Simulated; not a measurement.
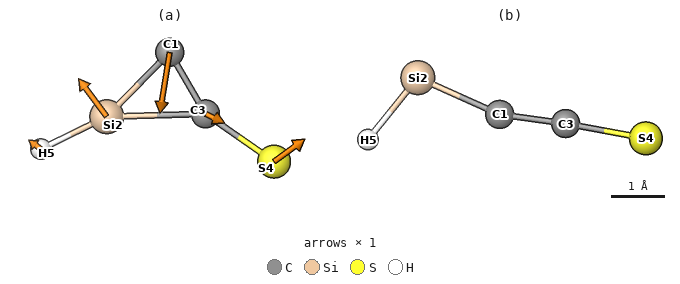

The structure of C2HSSi (multiplicity 2) before (left) and after (right) a relaxation, at one scale. The orange arrows give the displacements, at their true length.

A ball-and-stick model, seen at a tilt.



Computed with UKS PBE-D4/def2-SVP. (force threshold 0.03 eV/Å; at most 250 steps)

Q: Summarise the run.

A: After 13 geometry steps the energy has fallen by 1.933 eV. Largest force component: 1.7 eV/Å at the start, 0.018 eV/Å at the end. C1 moves most after the best rigid fit: 1.21 Å. By element the largest moves are C 1.21 Å, Si 0.93 Å, S 0.77 Å, H 0.31 Å. Among the contacts that change: Si2–C3 1.931 → 3.002 Å, Si2–H5 1.420 → 1.531 Å, C1–C3 1.362 → 1.293 Å, C1–Si2 1.768 → 1.738 Å. Bond angles that change, for instance: Si2–C1–C3 74.9° → 163.9°, C1–Si2–H5 160.3° → 105.6°, C1–C3–S4 154.4° → 177.5°. The run took 24 s on 2 threads of Arm Neoverse V1 (shared host).
